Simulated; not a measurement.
# Run report: AlNH3OF, geometry relaxation

The run: geometry relaxation of AlNH3OF. Method and program: HF/3-21G, RHF.

The geometry comes from this level: PBE0-D4/def2-TZVP. Figures and captions count atoms from 1; the log counts them from 0 in places.

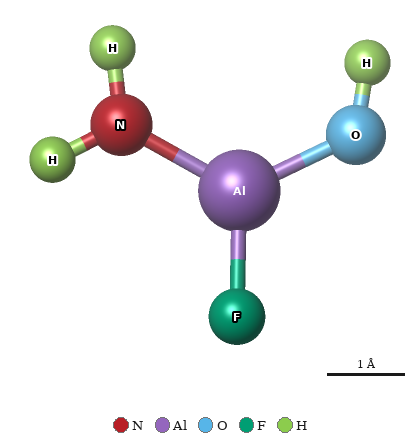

**Figure 1.** The input geometry (ball-and-stick view, seen on its broad side). Sticks mark near contacts. Bond lengths as drawn: Al–F 1.64 Å, Al–N 1.76 Å, Al–O 1.69 Å, H–N 1.01 Å and H–O 0.95 Å.

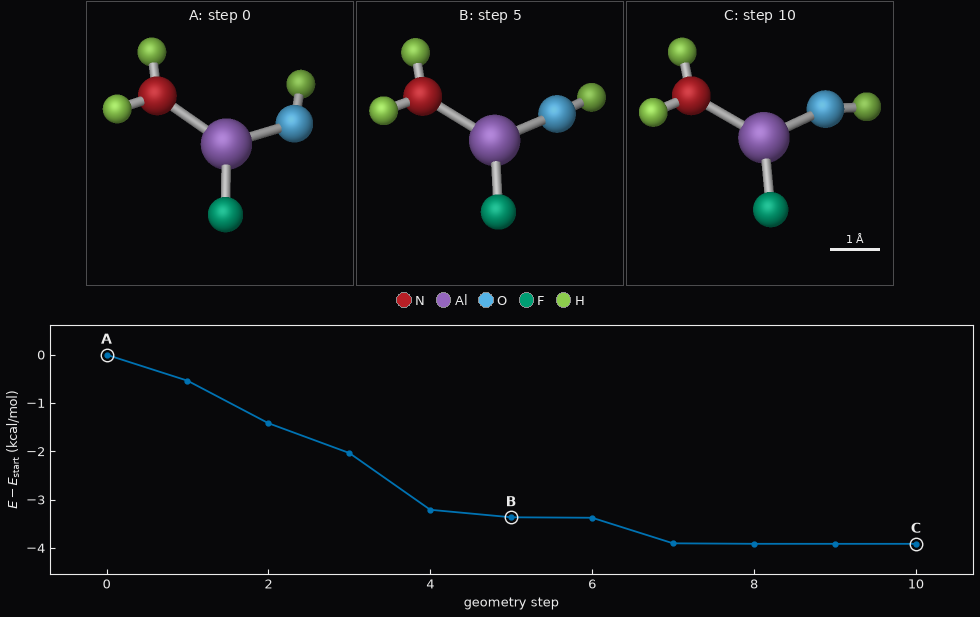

**Figure 2.** Frames of the relaxation (ball-and-stick view, seen at a tilt) above the curves, on which the letters mark them (the first geometry is step 0 here and step 1 in the log).

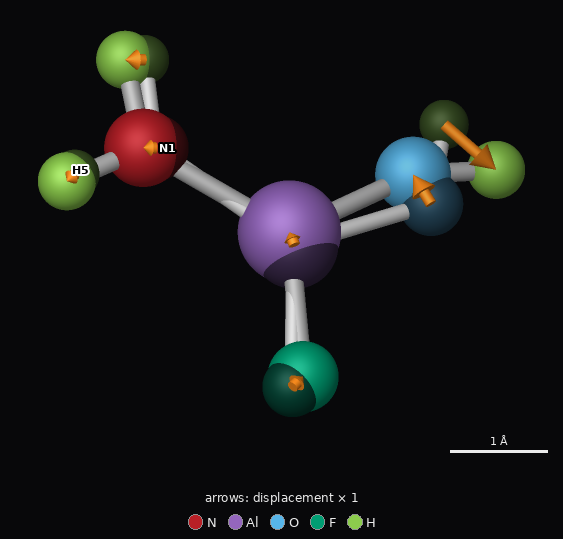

**Figure 3.** Start (faint) and end (solid) with the displacements as orange arrows, at true length (ball-and-stick view, seen at a tilt). The two geometries are laid on each other by the best rigid fit. The largest move after the best rigid fit is that of H7, 0.71 Å. By element the largest moves are H 0.71 Å, O 0.36 Å, F 0.18 Å, Al 0.15 Å, N 0.14 Å. Distances before and after: Al2–O3 1.685 → 1.643 Å, O3–H7 0.954 → 0.945 Å, Al2–F4 1.644 → 1.651 Å, N1–H5 1.006 → 1.002 Å. Among the angles that change: Al2–O3–H7 124.9° → 159.8°. After 10 geometry steps the energy has fallen by 3.91 kcal/mol. Largest force component: 0.51 eV/Å at the start, 0.0011 eV/Å at the end. (Atoms are counted from 1 in the order of the input.)

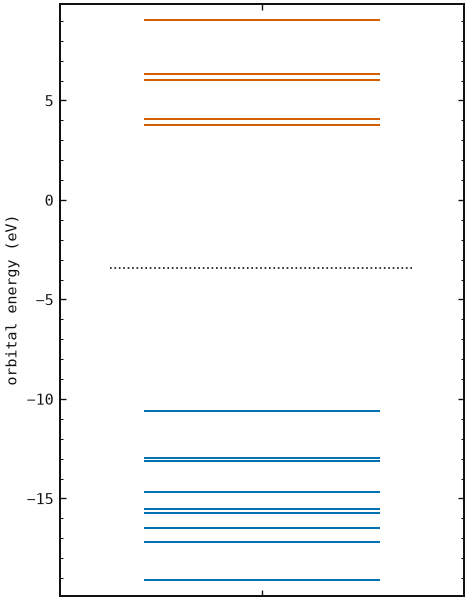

**Figure 4.** Orbital energies near the frontier; the dotted line parts filled from empty levels, and levels within 0.02 eV of each other stand side by side. Highest filled −10.63 eV, lowest empty 3.75 eV, 14.38 eV apart.

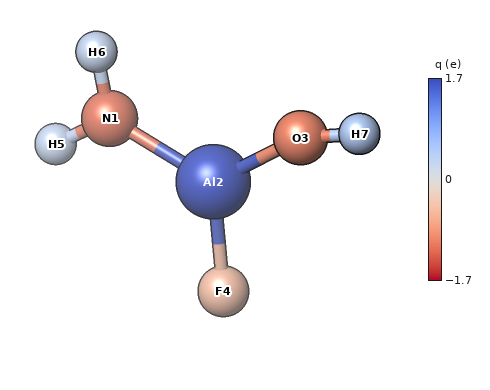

**Figure 5.** Mulliken charges, as the colour of each atom (ball-and-stick view, seen at a tilt; atoms are numbered from 1 in the order of the input; Mulliken charges depend strongly on the basis). By element: N −1.15, Al +1.62, O −1.00, F −0.57 and H +0.33 to +0.43 e.

The input that produced these results follows, with the program's output.

## The input
```yaml
crystal:
  periodic: [false, false, false]
  atoms:
    - {symbol: "N", position_ang: [-0.569800, 0.926800, -0.530800]}
    - {symbol: Al, position_ang: [-0.133300, -0.630000, 0.151800]}
    - {symbol: O, position_ang: [1.368400, -1.004200, 0.819000]}
    - {symbol: F, position_ang: [-1.265600, -1.822100, 0.146500]}
    - {symbol: H, position_ang: [-1.473200, 1.130200, -0.925100]}
    - {symbol: H, position_ang: [0.029600, 1.732300, -0.586700]}
    - {symbol: H, position_ang: [2.105200, -0.401000, 0.879500]}
basis:
  gaussian: {orbitals: 3-21G.json}
magnetization: {spin_polarized: false}
hamiltonian: {xc: hf}
relax: {f_tol: 0.002}
output: {orbitals: {seedname: orbitals}}
```

Launched with:
```bash
dft run run.yaml --threads 1 --pin off --max-ram 3480MiB --events-out events.jsonl --progress --plain --runs-dir runs
```

## Log
```
The last accepted step is kept in runs//last_step.txt (removed where the run ends without a failure and the disk answers)
Functional definition: HF
  name "HF"
  exchange = exact_x
  correlation = 0
548 factors; integrals over basis functions are off by at most 3.2e-4 eV
mean field evaluation 1: about -12785.8892 eV, gradient 4.7e1 eV
mean field evaluation 2: about -12785.9759 eV, gradient 4.7e1 eV
mean field evaluation 4: about -12789.6067 eV, gradient 1.6e0 eV
mean field evaluation 8: about -12789.6318 eV, gradient 1.8e-1 eV
mean field -12789.63196408 eV, -470.0103055560 hartree, gradient 8.5e-5 eV, S^2 0.000000; 0 other end points of the search recorded, 0 dependent functions left out
the calculation of the forces begins
reference -12789.63196408 eV, -470.0103055560 hartree; 20, 20 occupied and 26, 26 virtual orbitals, 548 factors
relax step   1: F+E_penalty+E_count = -12789.63196408 eV  Δ(F+E_penalty+E_count) = +0.000e0 eV  max|allowed force component| = 5.058e-1 eV/Å  Δτ_max = 0.0000 Å  (34 SCF iters, accepted)
these checks for a lower state are left out or cut short: starts, cluster_reference, orbital_swaps, neighbouring_geometries, increment
548 factors; integrals over basis functions are off by at most 3.2e-4 eV
mean field evaluation 16: about -12789.6552 eV, gradient 1.8e-3 eV
mean field -12789.65524667 eV, -470.0111611754 hartree, gradient 7.5e-6 eV, S^2 0.000000; 0 other end points of the search recorded, 0 dependent functions left out
the calculation of the forces begins
reference -12789.65524667 eV, -470.0111611754 hartree; 20, 20 occupied and 26, 26 virtual orbitals, 548 factors
relax step   2: F+E_penalty+E_count = -12789.65524667 eV  Δ(F+E_penalty+E_count) = -2.328e-2 eV  max|allowed force component| = 5.670e-1 eV/Å  Δτ_max = 0.0317 Å  (36 SCF iters, accepted)
these checks for a lower state are left out or cut short: starts, cluster_reference, orbital_swaps, neighbouring_geometries, increment
548 factors; integrals over basis functions are off by at most 3.2e-4 eV
mean field -12789.69344257 eV, -470.0125648490 hartree, gradient 7.4e-6 eV, S^2 0.000000; 0 other end points of the search recorded, 0 dependent functions left out
the calculation of the forces begins
reference -12789.69344257 eV, -470.0125648490 hartree; 20, 20 occupied and 26, 26 virtual orbitals, 548 factors
relax step   3: F+E_penalty+E_count = -12789.69344257 eV  Δ(F+E_penalty+E_count) = -3.820e-2 eV  max|allowed force component| = 9.733e-1 eV/Å  Δτ_max = 0.1347 Å  (35 SCF iters, accepted)
these checks for a lower state are left out or cut short: starts, cluster_reference, orbital_swaps, neighbouring_geometries, increment
548 factors; integrals over basis functions are off by at most 3.2e-4 eV
mean field evaluation 32: about -12789.5434 eV, gradient 2.7e-1 eV
mean field -12789.72019382 eV, -470.0135479390 hartree, gradient 7.0e-6 eV, S^2 0.000000; 0 other end points of the search recorded, 0 dependent functions left out
the calculation of the forces begins
reference -12789.72019382 eV, -470.0135479390 hartree; 20, 20 occupied and 26, 26 virtual orbitals, 548 factors
relax step   4: F+E_penalty+E_count = -12789.72019382 eV  Δ(F+E_penalty+E_count) = -2.675e-2 eV  max|allowed force component| = 1.464e0 eV/Å  Δτ_max = 0.1186 Å  (35 SCF iters, accepted)
these checks for a lower state are left out or cut short: starts, cluster_reference, orbital_swaps, neighbouring_geometries, increment
548 factors; integrals over basis functions are off by at most 3.2e-4 eV
mean field -12789.77115632 eV, -470.0154207766 hartree, gradient 7.5e-6 eV, S^2 0.000000; 0 other end points of the search recorded, 0 dependent functions left out
the calculation of the forces begins
reference -12789.77115632 eV, -470.0154207766 hartree; 20, 20 occupied and 26, 26 virtual orbitals, 548 factors
relax step   5: F+E_penalty+E_count = -12789.77115632 eV  Δ(F+E_penalty+E_count) = -5.096e-2 eV  max|allowed force component| = 3.142e-1 eV/Å  Δτ_max = 0.1998 Å  (35 SCF iters, accepted)
these checks for a lower state are left out or cut short: starts, cluster_reference, orbital_swaps, neighbouring_geometries, increment
548 factors; integrals over basis functions are off by at most 3.2e-4 eV
mean field -12789.77788782 eV, -470.0156681546 hartree, gradient 7.4e-6 eV, S^2 0.000000; 0 other end points of the search recorded, 0 dependent functions left out
the calculation of the forces begins
reference -12789.77788782 eV, -470.0156681546 hartree; 20, 20 occupied and 26, 26 virtual orbitals, 548 factors
relax step   6: F+E_penalty+E_count = -12789.77788782 eV  Δ(F+E_penalty+E_count) = -6.731e-3 eV  max|allowed force component| = 1.130e0 eV/Å  Δτ_max = 0.0844 Å  (34 SCF iters, accepted)
these checks for a lower state are left out or cut short: starts, cluster_reference, orbital_swaps, neighbouring_geometries, increment
548 factors; integrals over basis functions are off by at most 3.2e-4 eV
mean field evaluation 64: about -12789.7783 eV, gradient 3.0e-4 eV
mean field -12789.77831739 eV, -470.0156839411 hartree, gradient 7.8e-6 eV, S^2 0.000000; 0 other end points of the search recorded, 0 dependent functions left out
the calculation of the forces begins
reference -12789.77831739 eV, -470.0156839411 hartree; 20, 20 occupied and 26, 26 virtual orbitals, 548 factors
relax step   7: F+E_penalty+E_count = -12789.77831739 eV  Δ(F+E_penalty+E_count) = -4.296e-4 eV  max|allowed force component| = 1.608e0 eV/Å  Δτ_max = 0.1115 Å  (34 SCF iters, accepted)
these checks for a lower state are left out or cut short: starts, cluster_reference, orbital_swaps, neighbouring_geometries, increment
548 factors; integrals over basis functions are off by at most 3.2e-4 eV
mean field -12789.80127381 eV, -470.0165275738 hartree, gradient 7.6e-6 eV, S^2 0.000000; 0 other end points of the search recorded, 0 dependent functions left out
the calculation of the forces begins
reference -12789.80127381 eV, -470.0165275738 hartree; 20, 20 occupied and 26, 26 virtual orbitals, 548 factors
relax step   8: F+E_penalty+E_count = -12789.80127381 eV  Δ(F+E_penalty+E_count) = -2.296e-2 eV  max|allowed force component| = 8.484e-2 eV/Å  Δτ_max = 0.0982 Å  (34 SCF iters, accepted)
these checks for a lower state are left out or cut short: starts, cluster_reference, orbital_swaps, neighbouring_geometries, increment
548 factors; integrals over basis functions are off by at most 3.2e-4 eV
mean field -12789.80170495 eV, -470.0165434178 hartree, gradient 7.9e-6 eV, S^2 0.000000; 0 other end points of the search recorded, 0 dependent functions left out
the calculation of the forces begins
reference -12789.80170495 eV, -470.0165434178 hartree; 20, 20 occupied and 26, 26 virtual orbitals, 548 factors
relax step   9: F+E_penalty+E_count = -12789.80170495 eV  Δ(F+E_penalty+E_count) = -4.311e-4 eV  max|allowed force component| = 2.952e-2 eV/Å  Δτ_max = 0.0214 Å  (35 SCF iters, accepted)
these checks for a lower state are left out or cut short: starts, cluster_reference, orbital_swaps, neighbouring_geometries, increment
548 factors; integrals over basis functions are off by at most 3.2e-4 eV
mean field -12789.80172497 eV, -470.0165441538 hartree, gradient 8.0e-6 eV, S^2 0.000000; 0 other end points of the search recorded, 0 dependent functions left out
the calculation of the forces begins
reference -12789.80172497 eV, -470.0165441538 hartree; 20, 20 occupied and 26, 26 virtual orbitals, 548 factors
relax step  10: F+E_penalty+E_count = -12789.80172497 eV  Δ(F+E_penalty+E_count) = -2.003e-5 eV  max|allowed force component| = 5.476e-3 eV/Å  Δτ_max = 0.0015 Å  (34 SCF iters, accepted)
these checks for a lower state are left out or cut short: starts, cluster_reference, orbital_swaps, neighbouring_geometries, increment
548 factors; integrals over basis functions are off by at most 3.2e-4 eV
mean field evaluation 96: about -12789.7993 eV, gradient 1.3e0 eV
mean field -12789.80172565 eV, -470.0165441787 hartree, gradient 8.0e-6 eV, S^2 0.000000; 0 other end points of the search recorded, 0 dependent functions left out
the calculation of the forces begins
reference -12789.80172565 eV, -470.0165441787 hartree; 20, 20 occupied and 26, 26 virtual orbitals, 548 factors
relax step  11: F+E_penalty+E_count = -12789.80172565 eV  Δ(F+E_penalty+E_count) = -6.782e-7 eV  max|allowed force component| = 1.136e-3 eV/Å  Δτ_max = 0.0003 Å  (34 SCF iters, accepted)
548 factors; integrals over basis functions are off by at most 3.2e-4 eV
mean field -12789.80172565 eV, -470.0165441787 hartree, gradient 8.0e-6 eV, S^2 0.000000; 1 other end points of the search recorded, 0 dependent functions left out
the calculation of the forces begins
reference -12789.80172565 eV, -470.0165441787 hartree; 20, 20 occupied and 26, 26 virtual orbitals, 548 factors
Total energy: -12789.80172565 eV, -470.0165441787 hartree
Atom 0 at    -0.679240     0.988077    -0.591291 Å, force     0.000601    -0.000435     0.001029 eV/Å
Atom 1 at    -0.073706    -0.494562     0.127719 Å, force    -0.000683    -0.001078    -0.000652 eV/Å
Atom 2 at     1.447798    -0.653413     0.728289 Å, force     0.000554    -0.000004     0.000660 eV/Å
Atom 3 at    -1.087620    -1.795686     0.203022 Å, force     0.000479     0.000281     0.000254 eV/Å
Atom 4 at    -1.602405     1.104791    -0.962668 Å, force     0.000575     0.001015    -0.000280 eV/Å
Atom 5 at    -0.147433     1.831738    -0.685115 Å, force    -0.001136     0.000118    -0.000681 eV/Å
Atom 6 at     2.203906    -1.048945     1.134245 Å, force    -0.000390     0.000103    -0.000331 eV/Å
Dipole moment:     0.290428     0.313391    -0.001107 e Å
```

## Trajectory as extended XYZ (Å, eV, eV/Å), 11 frames, from step=1 to step=11
```
7
Properties=species:S:1:pos:R:3:forces:R:3 step=1 energy=-12789.63196
N    -0.5698    0.9268   -0.5308    0.0364   0.2392  -0.0685
Al   -0.1333   -0.6300    0.1518   -0.2396  -0.2584   0.0022
O     1.3684   -1.0042    0.8190   -0.2385   0.4358  -0.2338
F    -1.2656   -1.8221    0.1465   -0.0924  -0.1206   0.0072
H    -1.4732    1.1302   -0.9251    0.1761  -0.0257   0.0724
H     0.0296    1.7323   -0.5867   -0.1478  -0.1045  -0.0177
H     2.1052   -0.4010    0.8795    0.5058  -0.1659   0.2383
7
Properties=species:S:1:pos:R:3:forces:R:3 step=2 energy=-12789.65525
N    -0.5737    0.9301   -0.5334    0.0314   0.0597  -0.0082
Al   -0.1403   -0.6294    0.1492   -0.0042  -0.2128   0.0697
O     1.3675   -0.9934    0.8150   -0.1272   0.5670  -0.2377
F    -1.2692   -1.8275    0.1470   -0.0363  -0.0528   0.0051
H    -1.4741    1.1331   -0.9264    0.0238  -0.0039   0.0097
H     0.0216    1.7351   -0.5905   -0.0343  -0.0228  -0.0047
H     2.1295   -0.4160    0.8933    0.1468  -0.3344   0.1662
7
Properties=species:S:1:pos:R:3:forces:R:3 step=3 energy=-12789.69344
N    -0.5962    0.9434   -0.5459   -0.0503  -0.1628   0.0326
Al   -0.1491   -0.6137    0.1396    0.4563  -0.1395   0.2203
O     1.3640   -0.9531    0.8002    0.5057   0.8086  -0.0955
F    -1.2638   -1.8306    0.1505    0.0577   0.0761  -0.0076
H    -1.4976    1.1369   -0.9361   -0.0726   0.0213  -0.0326
H    -0.0102    1.7512   -0.6072    0.0766   0.0589   0.0082
H     2.2142   -0.5021    0.9531   -0.9733  -0.6627  -0.1253
7
Properties=species:S:1:pos:R:3:forces:R:3 step=4 energy=-12789.72019
N    -0.6028    0.9366   -0.5466   -0.4199   0.0911  -0.1792
Al   -0.1523   -0.6119    0.1383    0.2421   0.0561   0.0698
O     1.3573   -0.8417    0.7600   -1.4642  -0.4794  -0.3658
F    -1.2485   -1.8438    0.1600    0.0829   0.0375   0.0166
H    -1.5046    1.1422   -0.9394    0.1193   0.0154   0.0361
H    -0.0037    1.7375   -0.6008    0.0041  -0.0018   0.0010
H     2.2159   -0.5869    0.9827    1.4357   0.2812   0.4214
7
Properties=species:S:1:pos:R:3:forces:R:3 step=5 energy=-12789.77116
N    -0.6456    0.9688   -0.5725    0.2007  -0.3142   0.1725
Al   -0.1045   -0.5588    0.1360   -0.3083   0.2875  -0.1927
O     1.3799   -0.8330    0.7650    0.2203   0.1201   0.0336
F    -1.1960   -1.7941    0.1629   -0.0075  -0.0517   0.0099
H    -1.5614    1.1146   -0.9505   -0.0133   0.0462  -0.0201
H    -0.0844    1.7953   -0.6493   -0.0536   0.0058  -0.0211
H     2.2733   -0.7607    1.0626   -0.0383  -0.0937   0.0179
7
Properties=species:S:1:pos:R:3:forces:R:3 step=6 energy=-12789.77789
N    -0.6602    0.9653   -0.5772    0.2015   0.0647   0.0806
Al   -0.1101   -0.5471    0.1382    0.2149   0.2264  -0.0625
O     1.3981   -0.7587    0.7441   -1.1304   0.1553  -0.4409
F    -1.1644   -1.8102    0.1740   -0.0761  -0.1209   0.0332
H    -1.5707    1.1345   -0.9556   -0.0671  -0.0376  -0.0178
H    -0.0873    1.7883   -0.6543   -0.1020  -0.1316   0.0064
H     2.2559   -0.8402    1.0850    0.9592  -0.1563   0.4010
7
Properties=species:S:1:pos:R:3:forces:R:3 step=7 energy=-12789.77832
N    -0.6692    0.9798   -0.5856    0.0552  -0.0035  -0.0304
Al   -0.0835   -0.5244    0.1129   -0.4270   0.1933  -0.0841
O     1.4072   -0.7200    0.7310    1.6082  -0.3084   0.6684
F    -1.1334   -1.7927    0.1906   -0.0569  -0.0813  -0.0369
H    -1.5932    1.1137   -0.9510    0.0326   0.0086   0.0102
H    -0.1239    1.8176   -0.6743   -0.0616  -0.0702   0.0039
H     2.2573   -0.9420    1.1305   -1.1505   0.2617  -0.5311
7
Properties=species:S:1:pos:R:3:forces:R:3 step=8 energy=-12789.80127
N    -0.6790    0.9873   -0.5911   -0.0027   0.0012  -0.0013
Al   -0.0772   -0.4983    0.1262    0.0848   0.0150   0.0294
O     1.4415   -0.6691    0.7293   -0.0242   0.0357  -0.0201
F    -1.0930   -1.7958    0.2015   -0.0506  -0.0396  -0.0064
H    -1.6019    1.1093   -0.9628    0.0209  -0.0106   0.0104
H    -0.1439    1.8291   -0.6831   -0.0030   0.0002  -0.0020
H     2.2148   -1.0305    1.1342   -0.0251  -0.0018  -0.0100
7
Properties=species:S:1:pos:R:3:forces:R:3 step=9 energy=-12789.80170
N    -0.6796    0.9881   -0.5907    0.0134  -0.0104   0.0042
Al   -0.0736   -0.4952    0.1277   -0.0175   0.0295  -0.0162
O     1.4480   -0.6532    0.7268    0.0107  -0.0013   0.0062
F    -1.0872   -1.7960    0.2032   -0.0088  -0.0134   0.0016
H    -1.6023    1.1055   -0.9626   -0.0052   0.0000  -0.0003
H    -0.1468    1.8311   -0.6852   -0.0027  -0.0006   0.0008
H     2.2029   -1.0483    1.1349    0.0101  -0.0038   0.0038
7
Properties=species:S:1:pos:R:3:forces:R:3 step=10 energy=-12789.80172
N    -0.6792    0.9881   -0.5912    0.0001  -0.0017   0.0004
Al   -0.0737   -0.4947    0.1277   -0.0043  -0.0027  -0.0004
O     1.4478   -0.6535    0.7283   -0.0010   0.0006  -0.0005
F    -1.0877   -1.7960    0.2032    0.0040   0.0055  -0.0006
H    -1.6023    1.1050   -0.9629    0.0002  -0.0008   0.0004
H    -0.1475    1.8318   -0.6851    0.0006  -0.0004   0.0003
H     2.2040   -1.0489    1.1342    0.0004  -0.0004   0.0002
7
Properties=species:S:1:pos:R:3:forces:R:3 step=11 energy=-12789.80173
N    -0.6792    0.9881   -0.5913    0.0006  -0.0004   0.0010
Al   -0.0737   -0.4946    0.1277   -0.0007  -0.0011  -0.0007
O     1.4478   -0.6534    0.7283    0.0006   0.0000   0.0007
F    -1.0876   -1.7957    0.2030    0.0005   0.0003   0.0003
H    -1.6024    1.1048   -0.9627    0.0006   0.0010  -0.0003
H    -0.1474    1.8317   -0.6851   -0.0011   0.0001  -0.0007
H     2.2039   -1.0489    1.1342   -0.0004   0.0001  -0.0003
```

## Results in brief

| quantity | value |
| --- | --- |
| outcome | converged |
| total energy | −470.016544 hartree |
| basis functions | 46 |
| largest force | 0.001 eV/Å |
| SCF solution under orbital rotations | stable |
| HOMO | −10.63 eV |
| LUMO | 3.75 eV |
| dipole moment | 2.05 D |
| hardware | 1 thread of Arm Neoverse V2, 24 GiB of memory available, shared host |
| wall time | 8.4 s |
| peak memory | 0.13 GiB |
